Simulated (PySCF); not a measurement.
## Run report: C$_{6}$H$_{10}$F$_{2}$, NMR shielding calculation

- system: C$_{6}$H$_{10}$F$_{2}$
- method: GIAO HF/cc-pVDZ NMR shielding, non-relativistic, gas phase (PySCF 2.14.0)

Some settings of this run were made unusual or wrong on purpose. The geometry comes from this level: GFN2-xTB.

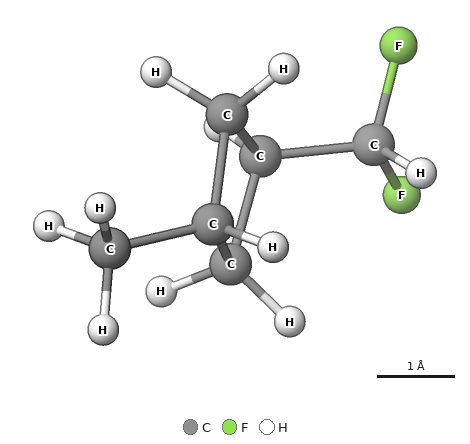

*The structure as given in the input (ball-and-stick view, seen at a tilt).*

Bond lengths as drawn: C–C 1.51 to 1.54 Å, C–F 1.36 Å and C–H 1.09 to 1.10 Å.

**Input file**
```
{"job": {"kind": "nmr", "xc": "HF", "basis": "cc-pVDZ", "pop": false, "scf": {"damp": 0.9, "max_cycle": 74}}, "charge": 0, "multiplicity": 1}
C     -2.334902     0.188440     0.356242
C     -0.939652    -0.389208     0.213771
C     -0.183867    -0.018179    -1.077509
C      1.006715     0.474782    -0.237255
C      2.200861    -0.455559    -0.296887
F      2.801491    -0.399546    -1.513377
F      3.148664    -0.091590     0.604587
C      0.165910     0.298696     1.038847
H     -2.724669    -0.003404     1.353436
H     -2.318877     1.263615     0.192083
H     -3.007238    -0.262088    -0.370591
H     -0.970574    -1.467424     0.380569
H      0.038992    -0.836917    -1.758358
H     -0.665264     0.780772    -1.635766
H      1.352334     1.488252    -0.446004
H      1.943191    -1.508220    -0.101437
H     -0.152189     1.245452     1.467831
H      0.630313    -0.301556     1.818160
```

The first line tells a small driver script what to run in PySCF; the rest is the geometry in Å.

Launched with:
```bash
OMP_NUM_THREADS=1 python <driver script> task.json out
```

**Log**
```
damping 0.90 in the first 6 cycles
final grid: 144176 points
cycle   1  E = -431.7561799405  dE =  1.858e+00  |g| = 7.946e-01  |ddm| = 6.632e+00
cycle   2  E = -431.7923162750  dE = -3.614e-02  |g| = 6.859e-01  |ddm| = 1.816e-01
cycle   3  E = -431.8191126707  dE = -2.680e-02  |g| = 5.944e-01  |ddm| = 1.567e-01
cycle   4  E = -431.8391650237  dE = -2.005e-02  |g| = 5.174e-01  |ddm| = 1.359e-01
cycle   5  E = -431.8543150850  dE = -1.515e-02  |g| = 4.524e-01  |ddm| = 1.186e-01
cycle   6  E = -431.9022549242  dE = -4.794e-02  |g| = 2.169e-01  |ddm| = 1.017e+00
cycle   7  E = -431.9089921960  dE = -6.737e-03  |g| = 1.274e-01  |ddm| = 4.627e-01
cycle   8  E = -431.9117650764  dE = -2.773e-03  |g| = 1.444e-02  |ddm| = 1.615e-01
cycle   9  E = -431.9118540970  dE = -8.902e-05  |g| = 3.766e-03  |ddm| = 4.117e-02
cycle  10  E = -431.9118587051  dE = -4.608e-06  |g| = 9.078e-04  |ddm| = 8.747e-03
cycle  11  E = -431.9118591749  dE = -4.698e-07  |g| = 2.692e-04  |ddm| = 3.092e-03
cycle  12  E = -431.9118592000  dE = -2.511e-08  |g| = 5.987e-05  |ddm| = 6.242e-04
cycle  13  E = -431.9118592019  dE = -1.864e-09  |g| = 1.390e-05  |ddm| = 2.077e-04
cycle  14  E = -431.9118592019  dE = -8.572e-11  |g| = 3.990e-06  |ddm| = 4.077e-05
converged SCF energy = -431.9118592019

GIAO shielding tensors (ppm)
atom      isotropic    diamagn.    paramagn.     s11        s22        s33       span
  0 C      180.881     242.093     -61.213    169.187    172.929    200.526     31.339
  1 C      179.758     244.646     -64.888    169.177    180.312    189.785     20.608
  2 C      178.885     246.441     -67.556    165.528    170.471    200.657     35.128
  3 C      172.422     246.525     -74.103    160.836    176.119    180.311     19.476
  4 C       93.789     246.311    -152.523     76.784    100.823    103.759     26.975
  5 F      364.684     469.317    -104.633    282.213    389.960    421.878    139.665
  6 F      364.670     469.327    -104.657    282.130    389.849    422.031    139.901
  7 C      178.970     246.434     -67.464    165.662    170.536    200.712     35.049
  8 H       31.120      29.082       2.037     26.773     28.388     38.198     11.425
  9 H       31.291      30.684       0.607     27.448     30.306     36.118      8.671
 10 H       31.119      29.084       2.035     26.775     28.392     38.190     11.415
 11 H       30.201      32.873      -2.672     25.841     29.965     34.796      8.956
 12 H       30.356      32.161      -1.805     26.268     29.114     35.686      9.418
 13 H       30.562      32.297      -1.735     26.892     29.414     35.381      8.489
 14 H       29.982      31.944      -1.962     25.727     29.392     34.827      9.100
 15 H       26.724      30.901      -4.177     24.970     26.219     28.983      4.013
 16 H       30.563      32.290      -1.727     26.891     29.407     35.390      8.499
 17 H       30.355      32.153      -1.798     26.261     29.115     35.688      9.427
```

**What the run reported**

| quantity | value |
| --- | --- |
| outcome | converged |
| total energy | −431.911859 hartree |
| HOMO | −11.95 eV |
| LUMO | 4.66 eV |
| dipole moment | 2.78 D |
| isotropic shielding, C | 93.8 to 180.9 ppm |
| isotropic shielding, F | 364.7 ppm |
| isotropic shielding, H | 26.7 to 31.3 ppm |
| hardware | 1 CPU thread, shared host |
| wall time | 8 s |
| peak memory | 0.83 GiB |

Some settings of this run were drawn to be unusual or wrong. It converged; results that depend on the unusual settings are not reference values.

Hardware: one thread of AMD EPYC 9R45. The machine was shared with other jobs.
